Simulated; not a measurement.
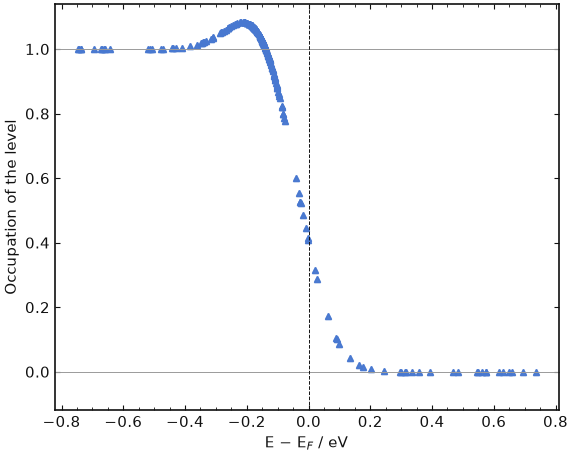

Occupations of the one-electron levels of the k mesh against their energy, from a run on YbSi2Au2, space group I4/mmm (No. 139), 5 atoms in the cell, with the program.

Which smearing scheme was used (Fermi-Dirac, Gaussian, Methfessel-Paxton or cold), and about what width?

Answer. cold (Marzari-Vanderbilt) smearing with a width of 0.15 eV. The occupations overshoot 1 below the Fermi level (up to 1.08) but never turn negative, and they are not symmetric about it.

Timing: the run behind this (5 atoms in its input) took 28 s of wall time on 8 threads of Arm Neoverse V2, with a peak memory of 1.6 GiB. The host was shared, so the time is rough. The program was a development build.
